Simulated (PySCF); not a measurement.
C₄H₆Si (silole), SMILES C1=C[SiH2]C=C1, geometry in Å:

```xyz
11

C     -1.0783     0.8177    -0.3927
C      0.1669     1.3315    -0.3032
Si     1.2896    -0.0748     0.2204
C     -0.1260    -1.3016     0.2676
C     -1.2385    -0.6209    -0.0811
H     -1.9552     1.4089    -0.6807
H      0.3843     2.3804    -0.5132
H      1.9509     0.1391     1.5449
H      2.3501    -0.4110    -0.7793
H     -0.1436    -2.3648     0.5149
H     -2.2321    -1.0795    -0.1420
```

Simulated rotational absorption lines between 6 and 18 GHz at 2 K: rigid rotor with the equilibrium constants and dipole of one optimised conformer (PBE0-D3(BJ)/def2-SVP, PySCF), commonest isotopes; no centrifugal distortion, hyperfine structure, internal rotation or nuclear-spin weights; lines within 1 MHz of each other are summed.

What are the rotational constants, and what kind of rotor is it?

Answer. Rotational constants A, B, C = 6.693, 4.921, 2.933 GHz; Ray's κ = 0.06, an asymmetric top midway between the limits.

Which dipole components drive the lines?

Answer.
|μa|, |μb|, |μc| = 0.58, 0.00, 0.00 D; a-type lines carry 100 % of the intensity in this range.

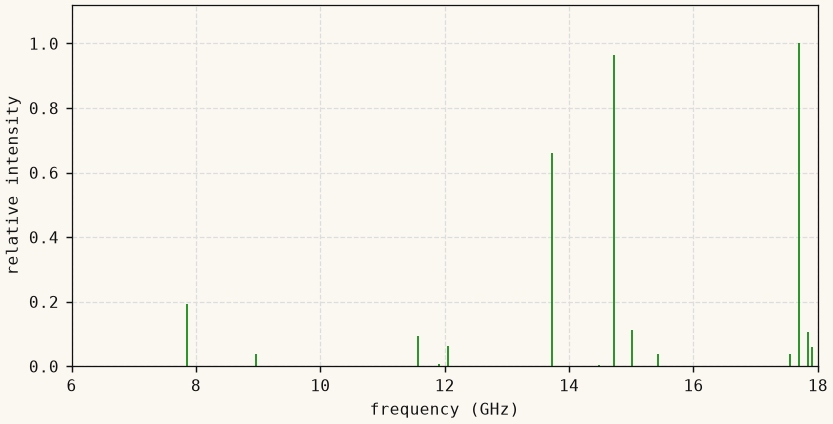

Note: coarse grid, loose stop and no frequency check, small forces are noise and the end may be a saddle.

Time and hardware: the PBE0-D3(BJ)/def2-SVP geometry optimisation behind this (11 atoms in its input) needed 13 s (wall time) on one thread (processor not recorded).
